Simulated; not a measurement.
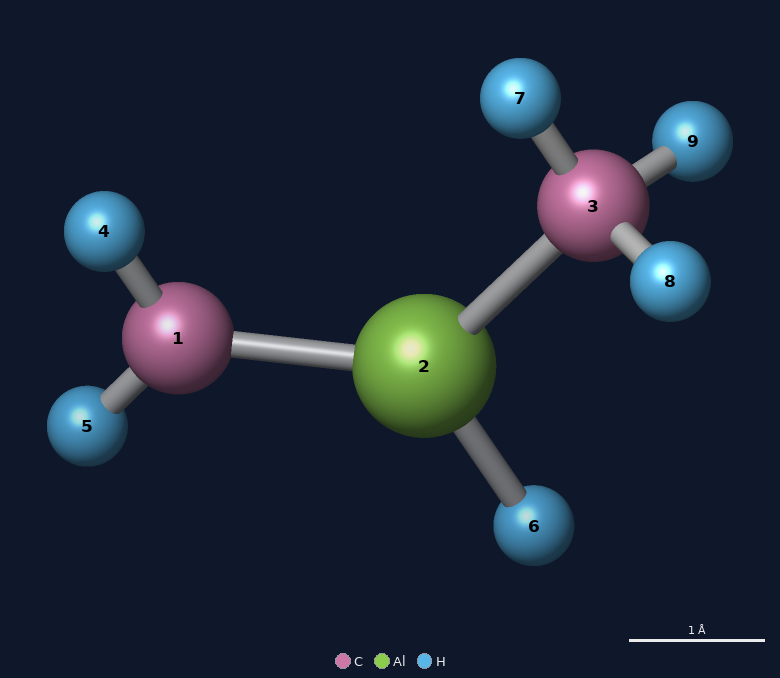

Numbered structure. The species has charge −1 and is a spin singlet. The geometry was computed by an optimisation with PBE0-D4/def2-TZVPD. No frequency run is at hand to confirm it as a minimum.

Describe the coordination of atom 2.

Al2 has 3 neighbours (C1 at 1.84, C3 at 2.01, H6 at 1.64 Å); the arrangement is trigonal planar.

How are the neighbours of atom 1 arranged?

C1 has 3 neighbours (Al2 at 1.84, H4 at 1.09, H5 at 1.09 Å); the arrangement is trigonal planar.

What is the geometry at C3?

C3 has 4 neighbours (Al2 at 2.01, H7 at 1.10, H8 at 1.10, H9 at 1.10 Å); the arrangement is tetrahedral.

Cost: the PBE0-D4/def2-TZVPD run behind this (9 atoms in its input) took 22 s (wall time) on 2 threads of Arm Neoverse V2. The host was shared, so the time is rough. The program was a development build.
